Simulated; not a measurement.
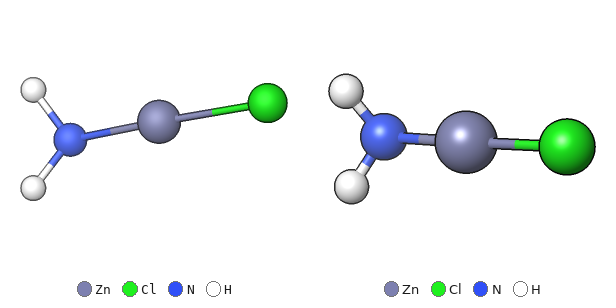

Both panels show the same species.

The geometry was computed by an optimisation with PBE0-D4/def2-TZVP.

> Give the formula.

ClH2NZn, 5 atoms: 1 chlorine, 2 hydrogen, 1 nitrogen and 1 zinc.

> How many bonds of each kind are drawn?

2 N–H, 1 Cl–Zn, 1 N–Zn. Sticks follow a distance rule.

The PBE0-D4/def2-TZVP relaxation behind this (5 atoms in its input) took 6.5 s (wall time) on 4 threads of Arm Neoverse V2. The host was shared, so the time is rough. The program was a development build.
